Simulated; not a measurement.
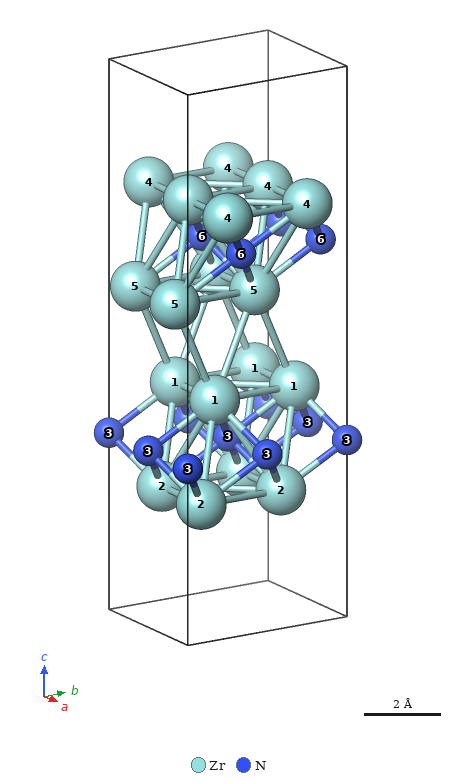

Fig. 1: The starting structure (ball-and-stick view of the 2 × 2 repeat of the cell, with the vacuum cut short, seen slightly off an axis; atoms are numbered from 1 in the order of the input). An atom can appear more than once, as a periodic image.

## Geometry relaxation of Zr₂N (part 1 of 2)

- system: Zr₂N (slab, 6 atoms in the cell)
- method: DFT PBE+D3(BJ), scalar-relativistic, plane waves, PAW, PAW set soft_1, no spin polarisation

The input holds or restrains some coordinates. Forces given for the steps count only the free coordinates. Figures and captions count atoms from 1; the log counts them from 0 in places.

## Input
```yaml
crystal:
  lattice:
    - [3.2174032546, 0.0, 0.0]
    - [-1.6087016273, 2.7863529527, 0.0]
    - [0.0, 0.0, 22.4910057489]
  atoms:
    - { symbol: Zr, position: [0.3333333333, 0.6666666667, 0.3117167406] }
    - { symbol: Zr, position: [0.6666666667, 0.3333333333, 0.2000799809] }
    - { symbol: "N", position: [0.0, 0.0, 0.2554928519] }
    - { symbol: Zr, position: [0.0, 1.5, 0.5465120833] }
    - { symbol: Zr, position: [0.3333333333, 1.1666666667, 0.4348745142] }
    - { symbol: "N", position: [-0.3333333333, 0.8333333333, 0.4911019079] }
basis:
  ecutwfc: 420
kpoints:
  mp_grid: { grid: [12, 12, 1] }
hamiltonian:
  xc: pbe
  pseudopotentials: { kind: paw, paw: { folder: soft_1 } }
  dispersion: d3bj
scf:
  occupations: { method: gaussian, width: 0.1 }
output:
  forces: true
  eigenvalues: true
relax:
  adjacent_minimum: "off"
  f_tol: 0.003
  max_steps: 20
  constraints: [{ site: 1 }, { sites: [0, 2, 3, 4, 5], fix: xy }]
efield:
  axis: 3
  dipole_correction: true
  ramp_width: 0.04
```

Run on 1 thread of Intel Xeon (Granite Rapids), 32 GiB of memory available, shared host.

Run as:
```bash
dft run input.yaml --threads 1 --pin off --max-ram 3072MiB --backend cpu --events-out ev --progress --plain --runs-dir out
```

## The program's output
```
Engine: dft, x86_64-unknown-linux-gnu
Pseudopotentials: kind: paw
Pseudopotential: Zr, paw, valence charge 12, recommended cutoff 420 eV (normal), [file]
Pseudopotential: N, paw, valence charge 5, recommended cutoff 420 eV (normal), [file]
Functional definition: PBE
  parameter kappa = 0.804
  parameter beta = 0.06672455060314922
  exchange = pbe_x(kappa = kappa, mu = beta*pi^2/3)
  correlation = pbe_c(beta = beta)
Crystal: 6 atoms, lattice volume = 201.628 Å³
Basis set: ecut = 420 eV, 3987 PW (Γ), exchange–correlation on 48×48×320 points (8 copies of the dense FFT grid, shifted against one another)
Bands: 35, of which v1, the nominal top of the filled ones, is band 29 counted from 1 (28 counted from 0)
Symmetry: 2 space group operations
k-points: 43 of 144 (time reversal used)
Non-local potential: Zr, projectors of the file, l = 0: 3, l = 1: 2, l = 2: 2, l = 3: 1
Non-local potential: N, projectors of the file, l = 0: 2, l = 1: 2, l = 2: 1
PAW form: soft (Blöchl's): semilocal exchange-correlation on the pseudo side does not see the compensation charge
PAW one-centre angular grid: Zr, 590 points (default); XC on 64 Gauss nodes
PAW one-centre angular grid: N, 110 points (default); XC on 64 Gauss nodes
Initial density: superposition of atomic densities (neutral atoms: chi_scale 0, normalization atom)
Initial wavefunctions: pseudopotential atomic-orbital guess
Functional: x = pbe(κ = 0.804, μ = 0.2195149727645171), c = pbe(β = 0.06672455060314922)
SCF iter   1: F=—  HF=-17517.790601 eV  |F-HF|=—  |Δ(HF+E_count)|=         —  Δρ=8.42e-2  dr2=6.16e1  ethr=3.10e-3  p=-0.000 e·Å  D=-1.62e-6 V/Å  ΔV_dip=0.00 eV  dr2_dipole=1.50e-6  V_vac-E_F(+/−)=7.36/7.36 eV  ⟨swp⟩=7.2  Hψ=7285  notcnv=0
efield: sawtooth ramp at fractional position 0.8533 (placed from the atoms, in the widest stretch of the axis that holds none; the zero of the levels goes with the place), width 0.0400; the density the first Hamiltonian is built on has a dipole p = -0.000 e·Å; the dipole correction subtracts the counter field D = -1.62e-6 V/Å, which shifts the + side's vacuum level by +0.00 eV against the − side's; the planar-averaged density in the ramp window peaks in size at 2.2e-6 e/Å³
preconditioner: auto → LDOS  [metal: Δε(μ)=0.010 eV  Ē_g=6.294 eV  σ=0.100 eV  W_gap=0.06  n_scr=14 (ndim 8)  ℏωp=12.3 eV  f_vac=0.452  D(μ)=4.74/eV (n_scr^D=14)  β→1.0]
SCF iter   2: F=—  HF=-17512.590757 eV  |F-HF|=—  |Δ(HF+E_count)|=    5.20e0  Δρ=6.92e-2  dr2=1.65e1  ethr=3.10e-3  p=0.001 e·Å  D=6.77e-4 V/Å  ΔV_dip=-0.02 eV  dr2_dipole=6.80e-4  V_vac-E_F(+/−)=4.06/4.07 eV  ⟨swp⟩=5.9  Hψ=4708  notcnv=0  defer=25
SCF iter   3: F=—  HF=-17510.726499 eV  |F-HF|=—  |Δ(HF+E_count)|=    1.86e0  Δρ=1.17e-2  dr2=1.89e0  ethr=3.10e-3  p=0.000 e·Å  D=6.27e-5 V/Å  ΔV_dip=-0.00 eV  dr2_dipole=5.18e-5  V_vac-E_F(+/−)=4.95/4.95 eV  ⟨swp⟩=5.1  Hψ=3975  notcnv=0  defer=36
SCF iter   4: F=—  HF=-17510.615052 eV  |F-HF|=—  |Δ(HF+E_count)|=   1.11e-1  Δρ=3.48e-3  dr2=5.60e-2  ethr=3.10e-3  p=-0.000 e·Å  D=-4.31e-5 V/Å  ΔV_dip=0.00 eV  dr2_dipole=3.73e-5  V_vac-E_F(+/−)=4.52/4.52 eV  ⟨swp⟩=2.4  Hψ=1987  notcnv=0  defer=26
SCF iter   5: F=—  HF=-17510.608727 eV  |F-HF|=—  |Δ(HF+E_count)|=   6.32e-3  Δρ=9.30e-4  dr2=5.51e-3  ethr=9.66e-5  p=-0.000 e·Å  D=-3.97e-6 V/Å  ΔV_dip=0.00 eV  dr2_dipole=5.18e-6  V_vac-E_F(+/−)=4.50/4.50 eV  ⟨swp⟩=2.1  Hψ=2139  notcnv=0  defer=26
SCF iter   6: F=—  HF=-17510.609040 eV  |F-HF|=—  |Δ(HF+E_count)|=   3.13e-4  Δρ=4.54e-4  dr2=6.45e-4  ethr=9.50e-6  p=0.000 e·Å  D=2.79e-5 V/Å  ΔV_dip=-0.00 eV  dr2_dipole=1.14e-6  V_vac-E_F(+/−)=4.50/4.50 eV  ⟨swp⟩=2.1  Hψ=2011  notcnv=0  defer=26
SCF iter   7: F=—  HF=-17510.609006 eV  |F-HF|=—  |Δ(HF+E_count)|=   3.38e-5  Δρ=1.59e-4  dr2=7.22e-5  ethr=1.11e-6  p=0.000 e·Å  D=1.46e-5 V/Å  ΔV_dip=-0.00 eV  dr2_dipole=9.02e-8  V_vac-E_F(+/−)=4.49/4.49 eV  ⟨swp⟩=2.7  Hψ=2213  notcnv=0  defer=26
SCF iter   8: F=—  HF=-17510.608878 eV  |F-HF|=—  |Δ(HF+E_count)|=   1.28e-4  Δρ=6.95e-5  dr2=1.61e-5  ethr=1.25e-7  p=0.000 e·Å  D=1.40e-5 V/Å  ΔV_dip=-0.00 eV  dr2_dipole=1.24e-7  V_vac-E_F(+/−)=4.48/4.48 eV  ⟨swp⟩=2.6  Hψ=2273  notcnv=0  defer=26
SCF iter   9: F=—  HF=-17510.608880 eV  |F-HF|=—  |Δ(HF+E_count)|=   1.68e-6  Δρ=1.82e-5  dr2=1.80e-6  ethr=2.78e-8  p=0.000 e·Å  D=5.33e-6 V/Å  ΔV_dip=-0.00 eV  dr2_dipole=4.38e-9  V_vac-E_F(+/−)=4.48/4.48 eV  ⟨swp⟩=2.0  Hψ=2047  notcnv=0  defer=26
SCF iter  10: F=-17510.608880 eV  HF=-17510.608880 eV  |F-HF|=3.01e-8  |Δ(HF+E_count)|=   4.08e-7  Δρ=5.84e-6  dr2=1.30e-7  ethr=3.88e-10  p=0.000 e·Å  D=1.03e-6 V/Å  ΔV_dip=-0.00 eV  dr2_dipole=6.11e-10  V_vac-E_F(+/−)=4.48/4.48 eV  ⟨swp⟩=14.9  Hψ=8662  notcnv=0
SCF 1 converged in 10 iterations: F = -17510.608880 eV  dr2 = 1.30e-7
  greatest PAW one-centre occupation: 0.997 electrons in one spin orbital (limit 2), on the Zr atom at site 0 (counted from 0), in its partial waves of l = 0
relax step   1: F+E_penalty+E_count = -17510.60888025 eV  Δ(F+E_penalty+E_count) = +0.000e0 eV  max|allowed force component| = 3.287e-1 eV/Å  Δτ_max = 0.0000 Å  (10 SCF iters, dr2 threshold 2.25e-7 eV, accepted)
Initial density: handed on by an earlier stage of this run
Initial wavefunctions: those handed on with the density
SCF iter   1: F=—  HF=-17510.767769 eV  |F-HF|=—  |Δ(HF+E_count)|=         —  Δρ=1.40e-2  dr2=7.18e0  ethr=3.10e-3  p=0.000 e·Å  D=2.25e-6 V/Å  ΔV_dip=-0.00 eV  dr2_dipole=1.57e0  V_vac-E_F(+/−)=4.42/4.42 eV  ⟨swp⟩=6.0  Hψ=4818  notcnv=0  defer=16
efield: sawtooth ramp at fractional position 0.8533 (handed on by an earlier solve), width 0.0400; the density the first Hamiltonian is built on has a dipole p = 0.000 e·Å; the dipole correction subtracts the counter field D = 2.25e-6 V/Å, which shifts the + side's vacuum level by -0.00 eV against the − side's; the planar-averaged density in the ramp window peaks in size at 4.2e-6 e/Å³
preconditioner: auto → LDOS  [metal: Δε(μ)=0.003 eV  Ē_g=6.493 eV  σ=0.100 eV  W_gap=0.02  n_scr=14 (ndim 8)  ℏωp=13.3 eV  f_vac=0.469  D(μ)=5.08/eV (n_scr^D=14)  β→1.0]
SCF iter   2: F=—  HF=-17510.573160 eV  |F-HF|=—  |Δ(HF+E_count)|=   1.95e-1  Δρ=7.54e-3  dr2=1.49e0  ethr=3.10e-3  p=0.008 e·Å  D=7.12e-3 V/Å  ΔV_dip=-0.16 eV  dr2_dipole=1.97e-1  V_vac-E_F(+/−)=4.35/4.51 eV  ⟨swp⟩=2.3  Hψ=2415  notcnv=0  defer=24
SCF iter   3: F=—  HF=-17510.526079 eV  |F-HF|=—  |Δ(HF+E_count)|=   4.71e-2  Δρ=2.06e-3  dr2=7.56e-2  ethr=2.57e-3  p=0.003 e·Å  D=2.53e-3 V/Å  ΔV_dip=-0.06 eV  dr2_dipole=7.05e-3  V_vac-E_F(+/−)=4.42/4.48 eV  ⟨swp⟩=2.0  Hψ=1675  notcnv=0  defer=24
SCF iter   4: F=—  HF=-17510.521044 eV  |F-HF|=—  |Δ(HF+E_count)|=   5.04e-3  Δρ=8.09e-4  dr2=4.74e-3  ethr=1.30e-4  p=0.002 e·Å  D=1.60e-3 V/Å  ΔV_dip=-0.04 eV  dr2_dipole=3.30e-5  V_vac-E_F(+/−)=4.45/4.49 eV  ⟨swp⟩=2.0  Hψ=2296  notcnv=0  defer=29
SCF iter   5: F=—  HF=-17510.520567 eV  |F-HF|=—  |Δ(HF+E_count)|=   4.77e-4  Δρ=3.79e-4  dr2=3.79e-4  ethr=8.18e-6  p=0.001 e·Å  D=9.69e-4 V/Å  ΔV_dip=-0.02 eV  dr2_dipole=8.11e-6  V_vac-E_F(+/−)=4.47/4.49 eV  ⟨swp⟩=2.0  Hψ=2059  notcnv=0  defer=29
SCF iter   6: F=—  HF=-17510.520536 eV  |F-HF|=—  |Δ(HF+E_count)|=   3.07e-5  Δρ=9.83e-5  dr2=8.59e-5  ethr=6.53e-7  p=0.000 e·Å  D=4.42e-4 V/Å  ΔV_dip=-0.01 eV  dr2_dipole=1.36e-5  V_vac-E_F(+/−)=4.48/4.49 eV  ⟨swp⟩=2.8  Hψ=2228  notcnv=0  defer=29
SCF iter   7: F=—  HF=-17510.520545 eV  |F-HF|=—  |Δ(HF+E_count)|=   8.69e-6  Δρ=5.85e-5  dr2=2.09e-5  ethr=1.48e-7  p=0.000 e·Å  D=1.88e-4 V/Å  ΔV_dip=-0.00 eV  dr2_dipole=1.57e-6  V_vac-E_F(+/−)=4.49/4.49 eV  ⟨swp⟩=1.8  Hψ=1782  notcnv=0  defer=29
SCF iter   8: F=-17510.520551 eV  HF=-17510.520552 eV  |F-HF|=1.02e-6  |Δ(HF+E_count)|=   7.05e-6  Δρ=1.54e-5  dr2=1.35e-6  ethr=1.16e-8  p=-0.000 e·Å  D=-7.45e-5 V/Å  ΔV_dip=0.00 eV  dr2_dipole=3.59e-7  V_vac-E_F(+/−)=4.50/4.50 eV  ⟨swp⟩=13.0  Hψ=7392  notcnv=0
SCF 2 converged in 8 iterations: F = -17510.520551 eV  dr2 = 1.35e-6
  greatest PAW one-centre occupation: 0.997 electrons in one spin orbital (limit 2), on the Zr atom at site 4 (counted from 0), in its partial waves of l = 0
relax step   2: F+E_penalty+E_count = -17510.52055055 eV  Δ(F+E_penalty+E_count) = +8.833e-2 eV  max|allowed force component| = 1.334e0 eV/Å  Δτ_max = 0.1929 Å  (8 SCF iters, dr2 threshold 6.75e-6 eV, rejected (line search))
SCF iter   1: F=—  HF=-17510.703951 eV  |F-HF|=—  |Δ(HF+E_count)|=         —  Δρ=9.43e-3  dr2=3.22e0  ethr=3.10e-3  p=-0.000 e·Å  D=-7.41e-5 V/Å  ΔV_dip=0.00 eV  dr2_dipole=1.75e-1  V_vac-E_F(+/−)=4.50/4.50 eV  ⟨swp⟩=4.4  Hψ=3609  notcnv=0  defer=27
efield: sawtooth ramp at fractional position 0.8533 (handed on by an earlier solve), width 0.0400; the density the first Hamiltonian is built on has a dipole p = -0.000 e·Å; the dipole correction subtracts the counter field D = -7.41e-5 V/Å, which shifts the + side's vacuum level by +0.00 eV against the − side's; the planar-averaged density in the ramp window peaks in size at 3.1e-6 e/Å³
preconditioner: auto → LDOS  [metal: Δε(μ)=0.019 eV  Ē_g=6.516 eV  σ=0.100 eV  W_gap=0.11  n_scr=14 (ndim 8)  ℏωp=13.3 eV  f_vac=0.463  D(μ)=5.35/eV (n_scr^D=14)  β→1.0]
SCF iter   2: F=—  HF=-17510.631614 eV  |F-HF|=—  |Δ(HF+E_count)|=   7.23e-2  Δρ=4.03e-3  dr2=2.24e-1  ethr=3.10e-3  p=-0.001 e·Å  D=-1.15e-3 V/Å  ΔV_dip=0.03 eV  dr2_dipole=1.16e-2  V_vac-E_F(+/−)=4.47/4.45 eV  ⟨swp⟩=1.7  Hψ=1894  notcnv=0  defer=32
SCF iter   3: F=—  HF=-17510.618318 eV  |F-HF|=—  |Δ(HF+E_count)|=   1.33e-2  Δρ=1.26e-3  dr2=1.53e-2  ethr=3.87e-4  p=-0.001 e·Å  D=-4.99e-4 V/Å  ΔV_dip=0.01 eV  dr2_dipole=7.43e-3  V_vac-E_F(+/−)=4.51/4.50 eV  ⟨swp⟩=2.2  Hψ=2009  notcnv=0  defer=35
SCF iter   4: F=—  HF=-17510.617180 eV  |F-HF|=—  |Δ(HF+E_count)|=   1.14e-3  Δρ=4.65e-4  dr2=1.42e-3  ethr=2.64e-5  p=-0.001 e·Å  D=-5.23e-4 V/Å  ΔV_dip=0.01 eV  dr2_dipole=3.79e-4  V_vac-E_F(+/−)=4.50/4.49 eV  ⟨swp⟩=2.0  Hψ=1952  notcnv=0  defer=35
SCF iter   5: F=—  HF=-17510.617169 eV  |F-HF|=—  |Δ(HF+E_count)|=   1.05e-5  Δρ=4.28e-4  dr2=8.25e-4  ethr=2.45e-6  p=-0.000 e·Å  D=-4.19e-4 V/Å  ΔV_dip=0.01 eV  dr2_dipole=2.04e-4  V_vac-E_F(+/−)=4.50/4.49 eV  ⟨swp⟩=2.9  Hψ=2320  notcnv=0  defer=35
SCF iter   6: F=—  HF=-17510.617088 eV  |F-HF|=—  |Δ(HF+E_count)|=   8.19e-5  Δρ=7.87e-5  dr2=8.05e-5  ethr=1.42e-6  p=-0.000 e·Å  D=-3.11e-4 V/Å  ΔV_dip=0.01 eV  dr2_dipole=4.39e-6  V_vac-E_F(+/−)=4.49/4.49 eV  ⟨swp⟩=2.0  Hψ=1910  notcnv=0  defer=35
SCF iter   7: F=—  HF=-17510.616970 eV  |F-HF|=—  |Δ(HF+E_count)|=   1.18e-4  Δρ=3.57e-5  dr2=4.61e-6  ethr=1.39e-7  p=-0.000 e·Å  D=-2.16e-4 V/Å  ΔV_dip=0.00 eV  dr2_dipole=3.25e-8  V_vac-E_F(+/−)=4.49/4.49 eV  ⟨swp⟩=2.0  Hψ=1973  notcnv=0  defer=35
SCF iter   8: F=—  HF=-17510.616974 eV  |F-HF|=—  |Δ(HF+E_count)|=   4.13e-6  Δρ=2.32e-5  dr2=6.96e-6  ethr=7.94e-9  p=-0.000 e·Å  D=-5.73e-5 V/Å  ΔV_dip=0.00 eV  dr2_dipole=1.62e-7  V_vac-E_F(+/−)=4.49/4.49 eV  ⟨swp⟩=2.3  Hψ=2185  notcnv=0  defer=35
SCF iter   9: F=—  HF=-17510.616973 eV  |F-HF|=—  |Δ(HF+E_count)|=   2.12e-7  Δρ=6.71e-6  dr2=3.90e-7  ethr=7.94e-9  p=-0.000 e·Å  D=-2.67e-5 V/Å  ΔV_dip=0.00 eV  dr2_dipole=8.58e-10  V_vac-E_F(+/−)=4.49/4.49 eV  ⟨swp⟩=1.8  Hψ=1611  notcnv=0  defer=35
SCF iter  10: F=-17510.616973 eV  HF=-17510.616973 eV  |F-HF|=3.26e-8  |Δ(HF+E_count)|=   4.48e-8  Δρ=3.23e-6  dr2=3.62e-8  ethr=1.72e-10  p=-0.000 e·Å  D=-1.76e-5 V/Å  ΔV_dip=0.00 eV  dr2_dipole=1.32e-10  V_vac-E_F(+/−)=4.49/4.49 eV  ⟨swp⟩=12.7  Hψ=7401  notcnv=0
SCF 3 converged in 10 iterations: F = -17510.616973 eV  dr2 = 3.62e-8
relax step   3: F+E_penalty+E_count = -17510.61697346 eV  Δ(F+E_penalty+E_count) = -8.093e-3 eV  max|allowed force component| = 2.013e-1 eV/Å  Δτ_max = 0.0934 Å  (10 SCF iters, dr2 threshold 1.00e-7 eV, accepted)
iter 1 solved again at ethr=2.39e-4 eV; its pass at ethr=3.10e-3 eV (dr2=1.38e-1 eV) is discarded
SCF iter   1: F=—  HF=-17510.624496 eV  |F-HF|=—  |Δ(HF+E_count)|=         —  Δρ=1.94e-3  dr2=1.39e-1  ethr=2.39e-4  p=-0.000 e·Å  D=-1.80e-5 V/Å  ΔV_dip=0.00 eV  dr2_dipole=2.26e-2  V_vac-E_F(+/−)=4.49/4.49 eV  ⟨swp⟩=1.0  Hψ=4199  notcnv=0  defer=36
efield: sawtooth ramp at fractional position 0.8533 (handed on by an earlier solve), width 0.0400; the density the first Hamiltonian is built on has a dipole p = -0.000 e·Å; the dipole correction subtracts the counter field D = -1.80e-5 V/Å, which shifts the + side's vacuum level by +0.00 eV against the − side's; the planar-averaged density in the ramp window peaks in size at 3.8e-6 e/Å³
preconditioner: auto → LDOS  [metal: Δε(μ)=0.015 eV  Ē_g=6.517 eV  σ=0.100 eV  W_gap=0.08  n_scr=14 (ndim 8)  ℏωp=13.3 eV  f_vac=0.464  D(μ)=4.75/eV (n_scr^D=14)  β→1.0]
SCF iter   2: F=—  HF=-17510.621794 eV  |F-HF|=—  |Δ(HF+E_count)|=   2.70e-3  Δρ=1.22e-3  dr2=3.59e-2  ethr=2.39e-4  p=-0.001 e·Å  D=-6.52e-4 V/Å  ΔV_dip=0.01 eV  dr2_dipole=1.83e-3  V_vac-E_F(+/−)=4.50/4.48 eV  ⟨swp⟩=1.4  Hψ=1521  notcnv=0  defer=36
SCF iter   3: F=—  HF=-17510.620398 eV  |F-HF|=—  |Δ(HF+E_count)|=   1.40e-3  Δρ=3.02e-4  dr2=8.37e-4  ethr=6.18e-5  p=-0.000 e·Å  D=-3.14e-4 V/Å  ΔV_dip=0.01 eV  dr2_dipole=2.07e-4  V_vac-E_F(+/−)=4.50/4.49 eV  ⟨swp⟩=1.8  Hψ=1567  notcnv=0  defer=36
SCF iter   4: F=—  HF=-17510.620122 eV  |F-HF|=—  |Δ(HF+E_count)|=   2.76e-4  Δρ=1.47e-4  dr2=7.41e-5  ethr=1.44e-6  p=-0.000 e·Å  D=-2.28e-4 V/Å  ΔV_dip=0.01 eV  dr2_dipole=7.25e-6  V_vac-E_F(+/−)=4.49/4.49 eV  ⟨swp⟩=2.2  Hψ=2042  notcnv=0  defer=36
SCF iter   5: F=—  HF=-17510.620113 eV  |F-HF|=—  |Δ(HF+E_count)|=   9.19e-6  Δρ=3.97e-5  dr2=7.98e-6  ethr=1.28e-7  p=-0.000 e·Å  D=-1.65e-4 V/Å  ΔV_dip=0.00 eV  dr2_dipole=1.66e-6  V_vac-E_F(+/−)=4.49/4.49 eV  ⟨swp⟩=2.4  Hψ=2130  notcnv=0  defer=36
iter 6 did not close the SCF: its close was put off until two iterations running show no level that it waits for move by more than its bar (scf_convergence_deferred on its scf_iter line)
SCF iter   6: F=-17510.620112 eV  HF=-17510.620113 eV  |F-HF|=1.55e-6  |Δ(HF+E_count)|=   5.78e-8  Δρ=1.56e-5  dr2=2.08e-6  ethr=4.37e-9  p=-0.000 e·Å  D=-8.92e-5 V/Å  ΔV_dip=0.00 eV  dr2_dipole=5.83e-7  V_vac-E_F(+/−)=4.49/4.49 eV  ⟨swp⟩=12.1  Hψ=7612  notcnv=0
SCF iter   7: F=-17510.620114 eV  HF=-17510.620114 eV  |F-HF|=1.35e-7  |Δ(HF+E_count)|=   4.31e-7  Δρ=5.97e-6  dr2=1.23e-7  ethr=3.59e-9  p=-0.000 e·Å  D=-3.58e-5 V/Å  ΔV_dip=0.00 eV  dr2_dipole=1.17e-9  V_vac-E_F(+/−)=4.49/4.49 eV  ⟨swp⟩=3.4  Hψ=4967  notcnv=0
SCF 4 converged in 7 iterations: F = -17510.620114 eV  dr2 = 1.23e-7
relax step   4: F+E_penalty+E_count = -17510.62011383 eV  Δ(F+E_penalty+E_count) = -3.140e-3 eV  max|allowed force component| = 9.219e-3 eV/Å  Δτ_max = 0.0236 Å  (7 SCF iters, dr2 threshold 2.53e-6 eV, accepted)
iter 1 solved again at ethr=2.13e-10 eV; its pass at ethr=3.10e-3 eV (dr2=1.23e-7 eV) is discarded
```
